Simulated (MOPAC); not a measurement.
**C5H9B (SMILES C#CCBCC) at PM3**

What is the energy difference between two shapes of C5H9B at PM3? 

The results are computed with MOPAC 23.2.5.

8 further runs of the same task are left out: 3 that didn't finish, 5 set aside as unsound or not needed.

**1. The structure to begin with**

C5H9B has 15 atoms, charge 0, and is taken as a singlet. As SMILES, `C#CCBCC`. Geometry: a rough force-field guess. This is one conformer, not always the lowest.

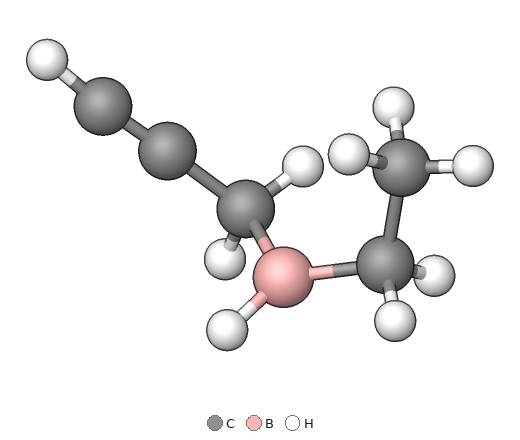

Viewed from a chosen angle; carbon grey, boron pink, hydrogen white.

**2. Energy and gradient at PM3**

The input, job.mop:

```
DISP BONDS GRADIENTS 1SCF PM3 AUX(PRECISION=6) T=10M THREADS=1
C5H9B gradient

C     -2.664500 +1    -0.717300 +1     1.424300 +1
C     -1.797300 +1    -0.969000 +1     0.688700 +1
C     -0.712000 +1    -1.321600 +1    -0.204400 +1
B      0.749000 +1    -0.707500 +1     0.383000 +1
C      1.528500 +1     0.337800 +1    -0.462800 +1
C      0.771000 +1     1.675800 +1    -0.612300 +1
H     -3.492800 +1    -0.412100 +1     2.051000 +1
H     -0.553400 +1    -2.410700 +1    -0.251600 +1
H     -0.871600 +1    -0.909600 +1    -1.165900 +1
H      1.079100 +1    -1.090100 +1     1.457200 +1
H      1.753900 +1    -0.079100 +1    -1.422400 +1
H      2.498100 +1     0.546200 +1     0.109200 +1
H     -0.217400 +1     1.530800 +1    -1.198500 +1
H      0.504100 +1     2.109900 +1     0.399000 +1
H      1.403500 +1     2.365600 +1    -1.165200 +1
```

Run with:

```bash
mopac job.mop
```

job.out:

```text
MOPAC v23.2.5
PM3 CALCULATION RESULTS
[...]
           Empirical Formula: C5 H9 B  =    15 atoms
      MOLECULAR POINT GROUP   :   C1
[...]
     SCF FIELD WAS ACHIEVED
[...]
                              SUM =         56.84825 KCAL/MOL = FINAL HEAT OF FORMATION
          TOTAL ENERGY            =       -824.63820 EV
          ELECTRONIC ENERGY       =      -3245.04664 EV
          CORE-CORE REPULSION     =       2420.40844 EV
          COSMO AREA              =        145.39 SQUARE ANGSTROMS
          COSMO VOLUME            =        136.66 CUBIC ANGSTROMS
          GRADIENT NORM           =        189.59628          =       48.95355 PER ATOM
          IONIZATION POTENTIAL    =         10.461498 EV
          HOMO LUMO ENERGIES (EV) =        -10.461  0.579
          NO. OF FILLED LEVELS    =         16
          MOLECULAR WEIGHT        =         79.9361         POINT GROUP:  C1
[...]
                             CARTESIAN COORDINATES
   1    C       -2.664500000    -0.717300000     1.424300000
   2    C       -1.797300000    -0.969000000     0.688700000
   3    C       -0.712000000    -1.321600000    -0.204400000
   4    B        0.749000000    -0.707500000     0.383000000
   5    C        1.528500000     0.337800000    -0.462800000
   6    C        0.771000000     1.675800000    -0.612300000
   7    H       -3.492800000    -0.412100000     2.051000000
   8    H       -0.553400000    -2.410700000    -0.251600000
   9    H       -0.871600000    -0.909600000    -1.165900000
  10    H        1.079100000    -1.090100000     1.457200000
  11    H        1.753900000    -0.079100000    -1.422400000
  12    H        2.498100000     0.546200000     0.109200000
  13    H       -0.217400000     1.530800000    -1.198500000
[...]
              NET ATOMIC CHARGES AND DIPOLE CONTRIBUTIONS
  ATOM NO.   TYPE          CHARGE      No. of ELECS.   s-Pop       p-Pop
    1          C          -0.206249        4.2062     1.20721     2.99904
    2          C          -0.142852        4.1429     1.19327     2.94958
    3          C          -0.028289        4.0283     1.10331     2.92498
    4          B          -0.033996        3.0340     1.14339     1.89061
    5          C          -0.184758        4.1848     1.13899     3.04577
    6          C          -0.065411        4.0654     1.14133     2.92408
    7          H           0.195327        0.8047     0.80467
    8          H           0.081460        0.9185     0.91854
    9          H           0.070885        0.9291     0.92912
   10          H           0.036166        0.9638     0.96383
   11          H           0.084504        0.9155     0.91550
   12          H           0.071167        0.9288     0.92883
[...]
 DIPOLE           X         Y         Z       TOTAL
 POINT-CHG.     0.533     0.339    -0.562     0.846
 HYBRID        -0.055    -0.049    -0.155     0.172
 SUM            0.478     0.290    -0.717     0.909
[...]
 * JOB ENDED NORMALLY *
[...]
```

Run time: 0.04 s. Hardware: 1 thread of Arm Neoverse N1, shared host.

**3. The distorted shape: the polarisability at PM3**

The input, mol.mop:

```
pm3 1scf static aux(precision=6) t=10m threads=1
polarizability of C5H9B

C     0.000000  0    0.000000  0    0.000000  0   0   0   0
C     1.128782  1    0.000000  0    0.000000  0   1   0   0
C     1.475415  1  165.698260  1    0.000000  0   2   1   0
B     1.581292  1  106.010290  1 -113.146770  1   3   2   1
C     1.591218  1  114.330720  1 -135.416930  1   4   3   2
C     1.825202  1   94.556880  1   75.825840  1   5   4   3
H     1.151936  1  160.571600  1  157.776930  1   1   2   3
H     1.246431  1  106.227570  1    1.823130  1   3   2   1
H     0.899413  1  106.683480  1 -108.788850  1   3   8   2
H     1.190705  1  125.455300  1 -166.567700  1   4   3   9
H     0.910260  1  120.846930  1  134.213720  1   5   4  10
H     1.136655  1  126.826380  1  -95.807320  1   5  11   6
H     1.006515  1  118.018710  1   41.271210  1   6   5  11
H     1.225174  1  115.876880  1 -157.475060  1   6  13  11
H     1.134565  1  107.709440  1 -110.957990  1   6  13  14
```

Run with:

```bash
mopac mol.mop
```

mol.out:

```text
MOPAC v23.2.5
PM3 CALCULATION RESULTS
[...]
           Empirical Formula: C5 H9 B  =    15 atoms
      MOLECULAR POINT GROUP   :   C1
[...]
     SCF FIELD WAS ACHIEVED
[...]
          FINAL HEAT OF FORMATION =        151.77581 KCAL/MOL =     635.03000 KJ/MOL
          COSMO AREA              =        146.95 SQUARE ANGSTROMS
          COSMO VOLUME            =        136.43 CUBIC ANGSTROMS
          IONIZATION POTENTIAL    =         10.798987 EV
          HOMO LUMO ENERGIES (EV) =        -10.799  0.466
          NO. OF FILLED LEVELS    =         16
          MOLECULAR WEIGHT        =         79.9361         POINT GROUP:  C1
[...]
              NET ATOMIC CHARGES AND DIPOLE CONTRIBUTIONS
  ATOM NO.   TYPE          CHARGE      No. of ELECS.   s-Pop       p-Pop
    1          C          -0.200523        4.2005     1.22235     2.97817
    2          C          -0.166279        4.1663     1.20807     2.95821
    3          C           0.005350        3.9947     1.09514     2.89951
    4          B          -0.066564        3.0666     1.09244     1.97413
    5          C          -0.137563        4.1376     1.16785     2.96972
    6          C          -0.125093        4.1251     1.18634     2.93876
    7          H           0.196759        0.8032     0.80324
    8          H           0.089601        0.9104     0.91040
    9          H           0.057229        0.9428     0.94277
   10          H           0.057632        0.9424     0.94237
   11          H           0.082937        0.9171     0.91706
   12          H           0.078008        0.9220     0.92199
[...]
 DIPOLE           X         Y         Z       TOTAL
 POINT-CHG.     0.606     0.061    -0.289     0.674
 HYBRID        -0.299    -1.011     0.453     1.148
 SUM            0.306    -0.950     0.164     1.012
[...]
          CARTESIAN COORDINATES
    NO.       ATOM         X         Y         Z
     1         C       -2.6531   -0.5091   -0.2578
     2         C       -1.6616   -0.1155    0.1112
     3         C       -0.5501    0.7163    0.6109
     4         B        0.5116    0.7742   -0.5595
     5         C        2.0171    0.5619   -0.0900
     6         C        1.8463   -1.2415    0.1335
     7         H       -3.4280   -1.1821   -0.7807
     8         H       -1.0164    1.8611    0.7709
     9         H       -0.4084    0.3781    1.4322
    10         H        0.4048    1.4141   -1.5579
    11         H        2.2559    0.6811    0.7803
[...]
 * JOB ENDED NORMALLY *
[...]
```

Run time: 0.14 s. Hardware: 1 thread of Arm Neoverse N1, shared host.

**4. What came out**

Level: PM3.

```
                                              quantity           value
                             first shape: total energy    -30.30489 Eh
                            first shape: dipole moment          0.91 D
                              first shape: HOMO energy       -10.46 eV
                              first shape: LUMO energy         0.58 eV
                            first shape: HOMO–LUMO gap        11.04 eV
first shape: heat of formation at this unrelaxed shape   56.8 kcal/mol
                 first shape: largest force on an atom      4.063 eV/Å
                        distorted shape: dipole moment          1.01 D
                          distorted shape: HOMO energy       -10.80 eV
                          distorted shape: LUMO energy         0.47 eV
                        distorted shape: HOMO–LUMO gap        11.26 eV
                    distorted shape: heat of formation  151.8 kcal/mol
                energy change with the atoms displaced        4.116 eV
```

With the atoms displaced the energy rises by 4.12 eV (397 kJ/mol). The first shape isn't relaxed at this level, so the change isn't measured from a minimum. The largest force (first shape) is 4.06 eV/Å: the shape isn't a stationary point for this species at this level.
